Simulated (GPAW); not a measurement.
# free-standing triangular Eu monolayer, spacing 3.6 A: cost and accuracy of all numerical settings together

Aim: see how far moments and order energies of free-standing triangular Eu monolayer, spacing 3.6 A move with all numerical settings together, and what each rung costs.

Method: PBE with U = 7.5 eV on Eu f; plane waves with GPAW's PAW setups, scalar-relativistic, in GPAW 26.7.0.

## 1. Starting point

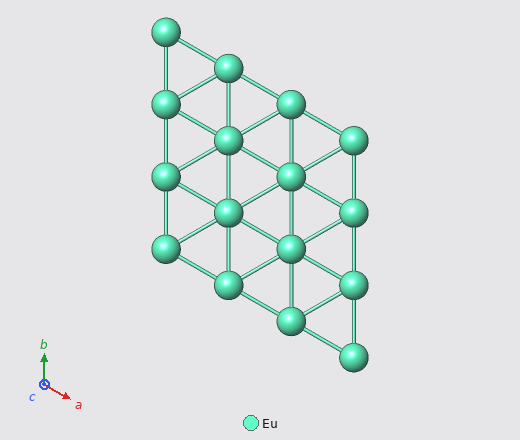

The starting structure, seen from above (europium green). 3×3×1 cells are drawn. Some periodic images of atoms are drawn too.

The cell holds 1 atom: 1 Eu. Cell: a = 3.600 Å, b = 3.600 Å, c = 14.000 Å, α = 90.0°, β = 90.0°, γ = 120.0°. model lattice. Vacuum lies along c.

## 2. Rung 1 (280 eV, mesh 4×4×1), start ferro +

Several settings change at once from rung to rung, from a quick look to a careful run; the headings and inputs name them.

Input file order1.py:

```python
import json
import numpy as np
from ase import Atoms
from ase.parallel import paropen, parprint
from gpaw import GPAW

atoms = Atoms(['Eu'],
    cell=[[3.6, 0.0, 0.0],
         [-1.8, 3.117691, 0.0],
         [0.0, 0.0, 14.0]],
    scaled_positions=[[0.0, 0.0, 0.5]],
    pbc=True,
    magmoms=[7.0])
atoms.calc = GPAW(mode={'name': 'pw', 'ecut': 280},
    xc='PBE',
    kpts={'size': (4, 4, 1), 'gamma': True},
    occupations={'name': 'fermi-dirac', 'width': 0.2},
    convergence={'density': 1e-05, 'energy': 1e-05},
    maxiter=200,
    setups={'Eu': ':f,7.5'},
    symmetry={'tolerance': 1e-4},
    txt='order1.txt')
e = atoms.get_potential_energy(force_consistent=True)
res = {'free_energy': e, 'energy_sigma0': atoms.get_potential_energy(), 'fermi_energy': atoms.calc.get_fermi_level()}
res['moments'] = atoms.get_magnetic_moments().tolist()
res['total'] = atoms.get_magnetic_moment()
parprint('site moments (muB):', np.round(res['moments'], 3))
parprint(f"total moment: {res['total']:.3f} muB")
parprint(f'free energy: {e:.6f} eV')
atoms.calc.write('order1.gpw')
with paropen('results.json', 'w') as f:
    json.dump(res, f)
```

Launch:

```console
> OMP_NUM_THREADS=1 mpirun -n 2 gpaw python order1.py > order1.log
```

Numbers of over 12 decimals in the logs are rounded to 6 here.

The program printed:

```text
site moments (muB): [6.892]
total moment: 7.809 muB
free energy: -8.618878 eV

--- order1.txt ---
Input parameters:
  mode=PW(ecut=280),
  convergence={'density': 1e-05, 'energy': 1e-05},
  kpts=MonkhorstPack(size=(4, 4, 1), gamma=True),
  maxiter=200,
  occupations=Occupations(name='fermi-dirac', width=0.2),
  setups={'Eu': ':f,7.5'},
  symmetry=Symmetry(tolerance=0.0001),
  xc=XC(name='PBE')

Diagonalizing LCAO Hamiltonian
Converting LCAO to pw mode

       Eu

Atoms  # Å, Bohr magnetons
|   | symbol |        x |        y |        z |    initial magnetic moments |
|---|--------|----------|----------|----------|-----------------------------|
| 0 |     Eu | 0.000000 | 0.000000 | 7.000000 | ( 0.0000,  0.0000,  7.0000) |

Unit cell  # Å
| periodic |         x |        y |         z |   lengths |     angles |
|----------|-----------|----------|-----------|-----------|------------|
|      yes |  3.600000 | 0.000000 |  0.000000 |  3.600000 |  90.000000 |
|      yes | -1.800000 | 3.117691 |  0.000000 |  3.600000 |  90.000000 |
|      yes |  0.000000 | 0.000000 | 14.000000 | 14.000000 | 120.000004 |

Number of symmetries: 24

BZ-sampling:
  Number of BZ points: 16
  Number of IBZ points: 4

  Monkhorst-Pack size: [4, 4, 1]
  Monkhorst-Pack shift: [0.125, 0.125, 0.0]

Plane wave coefficients: 1681
Cutoff: 280.0 eV

Spin-components: 2 (collinear spins)
Bands:           19
Projectors:      8
Spin-degeneracy: 1
Datatype:        complex128

Parallelization:
  kpt:    2
  domain: 1
  band:   1

Density:
  Valence electrons: 17.0
  Components: 2
  Grid points: [14 14 56]
  Charge: 0.0  # |e|

Potential:
  Grid points: [14 14 56]

[... setups left out ...]
Reference energy: -295080.811612  # eV

eigensolver:
  PPCG
  Converge bands: occupied
  niter=2

density mixing:
  MSR1-Mixer
  Pratt-step length: 0.05
  Maximum mixing coefficient: 0.75
  Old densities: 10
  SVD Regularization: 0.005
  Good broyden scale: 1.0
  Trust region scale: 1.0
  Backstep threshold: 4.0
  History deletion threshold: 6.0
  Fourier metric: weight=20.0, sigma=0.015

occupation numbers:
  Fermi-Dirac:
    width: 0.2000  # eV

poisson solver:
  ecut: 2240.0  # eV

xc functional:
  name: PBE with 2 nearest neighbor stencil

convergence criteria:
- Maximum integral of absolute [dens]ity change: 1e-05 electrons / valence electron
- Maximum [total energy] change in last 3 cyles: 1e-05 eV / valence electron
- Maximum integral of absolute [eigenst]ate change: 4e-08 eV^2 / valence electron
maximum number of iterations: 200

SCF iterations
|iter     |      energy | eigst |  dens |  magmom |
|---------|-------------|-------|-------|---------|
|iter:   1|       0s |   -8.476040 | -0.63 |       |  +7.0164|
|iter:   2|       0s |   -8.465318 | -2.58 | -1.13 |  +7.0445|
|iter:   3|       1s |   -8.459038 | -2.42 | -1.16 |  +7.4183|
|iter:   4|       1s |   -8.479299 | -2.66 | -1.56 |  +7.6560|
|iter:   5|       1s |   -8.482286 | -3.89 | -2.05 |  +7.6997|
|iter:   6|       1s |   -8.485854 | -4.14 | -2.20 |  +7.7766|
|iter:   7|       2s |   -8.486511 | -4.78 | -2.73 |  +7.8046|
|iter:   8|       2s |   -8.486658 | -5.45 | -3.31 |  +7.8099|
|iter:   9|       2s |   -8.486705 | -6.46 | -3.86 |  +7.8102|
|iter:  10|       2s |   -8.486717c| -7.39 | -4.32 |  +7.8095|
|iter:  11|       3s |   -8.486729c| -7.66c| -4.73 |  +7.8094|
|iter:  12|       3s |   -8.486733c| -8.11c| -5.16c|  +7.8093|

Converged in 12 steps
Energy contributions relative to reference atoms: (reference = -295080.811612)

Energy contributions:
  Kinetic:          56.202356
  Coulomb:         -47.243203
  Zero:             -0.266945
  External:          0.000000
  Xc:              -17.046797
  Entropy:          -0.264290
  Spinorbit:         0.000000
  ----------------------------
  Free energy:      -8.618878
  Extrapolated:     -8.486733

dipole moment: (-9.867001, -17.090144, 0.000005)  # |e|*Ang

Total magnetic moment: (0.000000, 0.000000, 7.809278)

Local magnetic moments
|        x |        y |        z |
|----------|----------|----------|
| 0.000000 | 0.000000 | 6.891656 |  # Eu   0

Fermi level: -0.366
Eigenvalues  # (at kpt = [0.000, 0.000, 0.000])
| band index |      eig [eV] | occ [0-1] |      eig [eV] | occ [0-1] |
|------------|---------------|-----------|---------------|-----------|
|          0 |       -41.368 |     1.000 |       -38.140 |     1.000 |
|          1 |       -20.477 |     1.000 |       -18.059 |     1.000 |
|          2 |       -19.989 |     1.000 |       -17.504 |     1.000 |
|          3 |       -19.989 |     1.000 |       -17.504 |     1.000 |
|          4 |        -3.880 |     1.000 |        -2.846 |     1.000 |
|          5 |        -3.207 |     1.000 |         0.470 |     0.015 |
|          6 |        -3.183 |     1.000 |         0.626 |     0.007 |
|          7 |        -3.117 |     1.000 |         2.712 |     0.000 |
|          8 |        -3.117 |     1.000 |         2.921 |     0.000 |
|          9 |        -3.058 |     1.000 |         2.921 |     0.000 |
|         10 |        -3.058 |     1.000 |         3.713 |     0.000 |
|         11 |        -2.947 |     1.000 |         5.090 |     0.000 |
|         12 |        -0.385 |     0.523 |         5.603 |     0.000 |
|         13 |        -0.124 |     0.229 |         5.603 |     0.000 |
|         14 |         1.771 |     0.000 |         6.941 |     0.000 |
|         15 |         1.771 |     0.000 |         6.965 |     0.000 |
|         16 |         2.334 |     0.000 |         8.744 |     0.000 |
|        ... |               |           |               |           |
|         18 |         4.206 |     0.000 |         9.165 |     0.000 |

No gap
No difference between direct/indirect transitions
```

Wall time 5.7 s (2 MPI ranks of Intel Xeon 6975P-C (Granite Rapids), shared host); peak memory 0.39 GiB.

Spin moment in the augmentation sphere by atom:

| atom | spin moment in the augmentation sphere (μB) |
| --- | --- |
| Eu1 | 6.89 |

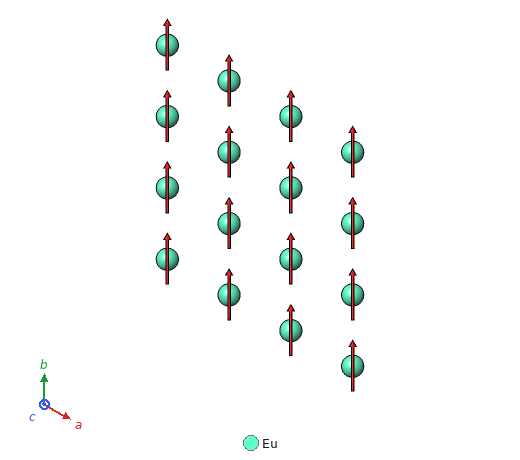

Spin moment in the augmentation sphere as arrows, the longest 6.89 μB. Up and down stand for the sign. Arrows give size and sign along the axis of quantisation, drawn up and down the page. 3×3×1 cells are drawn. Some periodic images of atoms are drawn too.

Numbers from this step:

* magnetization: 7.809 μB
* final state: ferromagnetic

After 12 cycles the largest moment stands at 6.89 μB.

## 3. Rung 1 (280 eV, mesh 4×2×1), start antiferro q=(0,1/2,0) +-

The second start gives the energy difference between the two end states, the quantity that is followed up the ladder. Its q is in fractions of the reciprocal vectors of the first run's cell.

order2.py is the script of step 2 with these lines changed:

```diff
@@ -6,12 +6,13 @@
 
-atoms = Atoms(['Eu'],
+atoms = Atoms(['Eu', 'Eu'],
     cell=[[3.6, 0.0, 0.0],
-         [-1.8, 3.117691, 0.0],
+         [-3.6, 6.235382, 0.0],
          [0.0, 0.0, 14.0]],
-    scaled_positions=[[0.0, 0.0, 0.5]],
+    scaled_positions=[[0.0, 0.0, 0.5],
+         [0.0, 0.5, 0.5]],
     pbc=True,
-    magmoms=[7.0])
+    magmoms=[7.0, -7.0])
 atoms.calc = GPAW(mode={'name': 'pw', 'ecut': 280},
     xc='PBE',
-    kpts={'size': (4, 4, 1), 'gamma': True},
+    kpts={'size': (4, 2, 1), 'gamma': True},
     occupations={'name': 'fermi-dirac', 'width': 0.2},
@@ -21,3 +22,3 @@
     symmetry={'tolerance': 1e-4},
-    txt='order1.txt')
+    txt='order2.txt')
 e = atoms.get_potential_energy(force_consistent=True)
@@ -29,3 +30,3 @@
 parprint(f'free energy: {e:.6f} eV')
-atoms.calc.write('order1.gpw')
+atoms.calc.write('order2.gpw')
 with paropen('results.json', 'w') as f:
```

Launch:

```console
> OMP_NUM_THREADS=1 mpirun -n 2 gpaw python order2.py > order2.log
```

The program printed:

```text
site moments (muB): [ 6.842 -6.842]
total moment: -0.000 muB
free energy: -17.059569 eV

--- order2.txt ---
Input parameters:
  mode=PW(ecut=280),
  convergence={'density': 1e-05, 'energy': 1e-05},
  kpts=MonkhorstPack(size=(4, 2, 1), gamma=True),
  maxiter=200,
  occupations=Occupations(name='fermi-dirac', width=0.2),
  setups={'Eu': ':f,7.5'},
  symmetry=Symmetry(tolerance=0.0001),
  xc=XC(name='PBE')

Diagonalizing LCAO Hamiltonian
Converting LCAO to pw mode

         Eu
           Eu

Atoms  # Å, Bohr magnetons
|   | symbol |         x |        y |        z |    initial magnetic moments |
|---|--------|-----------|----------|----------|-----------------------------|
| 0 |     Eu |  0.000000 | 0.000000 | 7.000000 | ( 0.0000,  0.0000,  7.0000) |
| 1 |     Eu | -1.800000 | 3.117691 | 7.000000 | ( 0.0000,  0.0000, -7.0000) |

Number of symmetries: 4

BZ-sampling:
  Number of BZ points: 8
  Number of IBZ points: 6

  Monkhorst-Pack size: [4, 2, 1]
  Monkhorst-Pack shift: [0.125, 0.25, 0.0]

Plane wave coefficients: 3362
Cutoff: 280.0 eV

Spin-components: 2 (collinear spins)
Bands:           25
Projectors:      16
Spin-degeneracy: 1
Datatype:        complex128

Parallelization:
  kpt:    2
  domain: 1
  band:   1

Density:
  Valence electrons: 34.0
  Components: 2
  Grid points: [14 28 56]
  Charge: 0.0  # |e|

Potential:
  Grid points: [14 28 56]

[... setups left out ...]
Reference energy: -590161.623223  # eV

convergence criteria:
- Maximum integral of absolute [dens]ity change: 1e-05 electrons / valence electron
- Maximum [total energy] change in last 3 cyles: 1e-05 eV / valence electron
[...]
|iter:  12|       6s |  -16.735522c| -5.97 | -4.65 |  +0.0000|
|iter:  13|       7s |  -16.735544c| -6.49 | -5.02c|  -0.0000|
|iter:  14|       7s |  -16.735541c| -7.03 | -5.53c|  +0.0000|
|iter:  15|       7s |  -16.735542c| -7.53c| -5.83c|  -0.0000|

Converged in 15 steps
Energy contributions relative to reference atoms: (reference = -590161.623223)

Energy contributions:
  Kinetic:         112.639007
  Coulomb:         -94.539677
  Zero:             -0.547884
  External:          0.000000
  Xc:              -33.962960
  Entropy:          -0.648055
  Spinorbit:         0.000000
  ----------------------------
  Free energy:     -17.059569
  Extrapolated:    -16.735542

dipole moment: (-19.728806, -34.171291, -0.000001)  # |e|*Ang

Total magnetic moment: (0.000000, 0.000000, -0.000000)

Local magnetic moments
|        x |        y |         z |
|----------|----------|-----------|
| 0.000000 | 0.000000 |  6.841613 |  # Eu   0
| 0.000000 | 0.000000 | -6.841613 |  # Eu   1

Fermi level: -0.225
Eigenvalues  # (at kpt = [0.000, 0.000, 0.000])
| band index |      eig [eV] | occ [0-1] |      eig [eV] | occ [0-1] |
|------------|---------------|-----------|---------------|-----------|
|          0 |       -41.344 |     1.000 |       -41.344 |     1.000 |
|        ... |               |           |               |           |
|          9 |        -3.161 |     1.000 |        -3.161 |     1.000 |
|         10 |        -3.135 |     1.000 |        -3.135 |     1.000 |
|         11 |        -3.118 |     1.000 |        -3.118 |     1.000 |
|         12 |        -3.114 |     1.000 |        -3.114 |     1.000 |
[...]
|         21 |         2.123 |     0.000 |         2.123 |     0.000 |
|         22 |         2.214 |     0.000 |         2.214 |     0.000 |
|         23 |         2.363 |     0.000 |         2.363 |     0.000 |
|         24 |         2.518 |     0.000 |         2.518 |     0.000 |

No gap
No difference between direct/indirect transitions
```

Elapsed: 11 s, on 2 MPI ranks; peak memory 0.47 GiB; 21 s of CPU time.

Spin moment in the augmentation sphere by atom:

| atom | spin moment in the augmentation sphere (μB) |
| --- | --- |
| Eu1 | 6.84 |
| Eu2 | -6.84 |

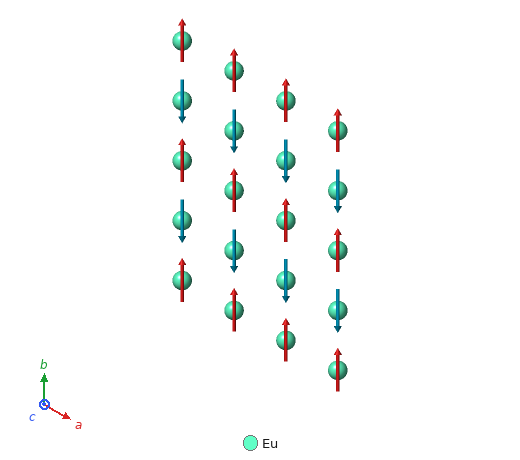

Spin moment in the augmentation sphere as arrows, the longest 6.84 μB. Up and down stand for the sign. Arrows give size and sign along the axis of quantisation, drawn up and down the page. The two directions have two colours. 3×2×1 cells are drawn. Some periodic images of atoms are drawn too.

Numbers from this step:

- magnetization: 0 μB
- final state: antiferromagnetic

This start lies +89.1 meV a seeded atom from the first; its largest moment is 6.84 μB.

## 4. Rung 2 (380 eV, mesh 6×6×1), start ferro +

order1.py is the script of step 2 with these lines changed:

```diff
@@ -13,6 +13,6 @@
     magmoms=[7.0])
-atoms.calc = GPAW(mode={'name': 'pw', 'ecut': 280},
+atoms.calc = GPAW(mode={'name': 'pw', 'ecut': 380},
     xc='PBE',
-    kpts={'size': (4, 4, 1), 'gamma': True},
-    occupations={'name': 'fermi-dirac', 'width': 0.2},
+    kpts={'size': (6, 6, 1), 'gamma': True},
+    occupations={'name': 'fermi-dirac', 'width': 0.15},
     convergence={'density': 1e-05, 'energy': 1e-05},
```

Launch:

```console
> OMP_NUM_THREADS=1 mpirun -n 2 gpaw python order1.py > order1.log
```

The program printed:

```text
site moments (muB): [6.926]
total moment: 7.823 muB
free energy: -8.822422 eV

--- order1.txt ---
Input parameters:
  mode=PW(ecut=380),
  convergence={'density': 1e-05, 'energy': 1e-05},
  kpts=MonkhorstPack(size=(6, 6, 1), gamma=True),
  maxiter=200,
  occupations=Occupations(name='fermi-dirac', width=0.15),
  setups={'Eu': ':f,7.5'},
  symmetry=Symmetry(tolerance=0.0001),
  xc=XC(name='PBE')

[...]
|          4 |        -3.823 |     1.000 |        -2.749 |     1.000 |
[...]
|         14 |         1.847 |     0.000 |         6.954 |     0.000 |
|         15 |         1.847 |     0.000 |         7.050 |     0.000 |
|         16 |         2.344 |     0.000 |         8.762 |     0.000 |
|        ... |               |           |               |           |
|         18 |         4.301 |     0.000 |         8.993 |     0.000 |

No gap
No difference between direct/indirect transitions

[key lines of the parts left out:]
Free energy:      -8.822422
Converged in 12 steps
dipole moment: (-9.869332, -17.094182, 0.000005)  # |e|*Ang
Fermi level: -0.318
```

Run time: 8.6 s. Hardware: 2 MPI ranks; peak memory 0.45 GiB.

This step gave:

```
magnetization  : 7.823 μB
final state    : ferromagnetic
largest moment : 6.926 μB
```

The largest moment moves by +0.03 μB from rung 1, at 1.6 times its CPU time.

## 5. Rung 2 (380 eV, mesh 6×3×1), start antiferro q=(0,1/2,0) +-

order2.py is the script of step 3 with these lines changed:

```diff
@@ -14,6 +14,6 @@
     magmoms=[7.0, -7.0])
-atoms.calc = GPAW(mode={'name': 'pw', 'ecut': 280},
+atoms.calc = GPAW(mode={'name': 'pw', 'ecut': 380},
     xc='PBE',
-    kpts={'size': (4, 2, 1), 'gamma': True},
-    occupations={'name': 'fermi-dirac', 'width': 0.2},
+    kpts={'size': (6, 3, 1), 'gamma': True},
+    occupations={'name': 'fermi-dirac', 'width': 0.15},
     convergence={'density': 1e-05, 'energy': 1e-05},
```

Launch:

```console
> OMP_NUM_THREADS=1 mpirun -n 2 gpaw python order2.py > order2.log
```

The program printed:

```text
site moments (muB): [ 6.85 -6.85]
total moment: -0.000 muB
free energy: -17.463737 eV

--- order2.txt ---
Input parameters:
  mode=PW(ecut=380),
  convergence={'density': 1e-05, 'energy': 1e-05},
  kpts=MonkhorstPack(size=(6, 3, 1), gamma=True),
  maxiter=200,
  occupations=Occupations(name='fermi-dirac', width=0.15),
  setups={'Eu': ':f,7.5'},
  symmetry=Symmetry(tolerance=0.0001),
  xc=XC(name='PBE')

[...]
|         11 |        -2.978 |     1.000 |        -2.978 |     1.000 |
|         12 |        -2.954 |     1.000 |        -2.954 |     1.000 |
[...]
|         21 |         2.205 |     0.000 |         2.205 |     0.000 |
|         22 |         2.484 |     0.000 |         2.484 |     0.000 |
|         23 |         2.540 |     0.000 |         2.540 |     0.000 |
|         24 |         2.683 |     0.000 |         2.683 |     0.000 |

No gap
No difference between direct/indirect transitions

[key lines of the parts left out:]
Free energy:     -17.463737
Converged in 14 steps
dipole moment: (-19.736279, -34.184234, -0.000001)  # |e|*Ang
Fermi level: -0.124
```

Wall time 23 s (2 MPI ranks); peak memory 0.6 GiB.

Read from the output:

```yaml
magnetization: 0 μB
final_state: antiferromagnetic
largest_moment: 6.850 μB
```

This start lies +90.6 meV a seeded atom from the first, a change of +1.5 meV since rung 1; its largest moment is 6.85 μB.

## 6. Rung 3 (500 eV, mesh 8×8×1), start ferro +

order1.py is the script of step 4 with these lines changed:

```diff
@@ -13,6 +13,6 @@
     magmoms=[7.0])
-atoms.calc = GPAW(mode={'name': 'pw', 'ecut': 380},
+atoms.calc = GPAW(mode={'name': 'pw', 'ecut': 500},
     xc='PBE',
-    kpts={'size': (6, 6, 1), 'gamma': True},
-    occupations={'name': 'fermi-dirac', 'width': 0.15},
+    kpts={'size': (8, 8, 1), 'gamma': True},
+    occupations={'name': 'fermi-dirac', 'width': 0.1},
     convergence={'density': 1e-05, 'energy': 1e-05},
```

Launch:

```console
> OMP_NUM_THREADS=1 mpirun -n 2 gpaw python order1.py > order1.log
```

The program printed:

```text
site moments (muB): [6.911]
total moment: 7.679 muB
free energy: -8.944524 eV

--- order1.txt ---
Input parameters:
  mode=PW(ecut=500),
  convergence={'density': 1e-05, 'energy': 1e-05},
  kpts=MonkhorstPack(size=(8, 8, 1), gamma=True),
  maxiter=200,
  occupations=Occupations(name='fermi-dirac', width=0.1),
  setups={'Eu': ':f,7.5'},
  symmetry=Symmetry(tolerance=0.0001),
  xc=XC(name='PBE')

[...]
|          4 |        -3.761 |     1.000 |        -2.857 |     1.000 |
[...]
|         14 |         1.896 |     0.000 |         6.923 |     0.000 |
|         15 |         1.896 |     0.000 |         6.933 |     0.000 |
|         16 |         2.355 |     0.000 |         8.709 |     0.000 |
|        ... |               |           |               |           |
|         18 |         4.309 |     0.000 |         9.117 |     0.000 |

No gap
No difference between direct/indirect transitions

[key lines of the parts left out:]
Free energy:      -8.944524
Converged in 13 steps
dipole moment: (-9.868980, -17.093572, 0.000005)  # |e|*Ang
Fermi level: -0.302
```

Run time: 13 s. Hardware: 2 MPI ranks; peak memory 0.51 GiB.

This step gave:

```
magnetization  : 7.679 μB
final state    : ferromagnetic
largest moment : 6.911 μB
```

The largest moment moves by -0.02 μB from rung 2, at 1.5 times its CPU time.

(Continued in part 2 of 2.)

[Logs and program files are shortened in this print: banners, set-up blocks, solver, clock and traceback lines can be left out without a mark of their own.]

[Logs are printed without paths, hosts, clocks, repeated set-up lines and the standing remarks that a program may print on its own settings, such as how far it seeks lower states.]

[Hosts, paths, dates, database ids (printed as entryN), source tags and the programs' standing remarks are cut or masked in the printed files.]

[Where a cell is said to come from a database of computed structures, the database is the Materials Project.]
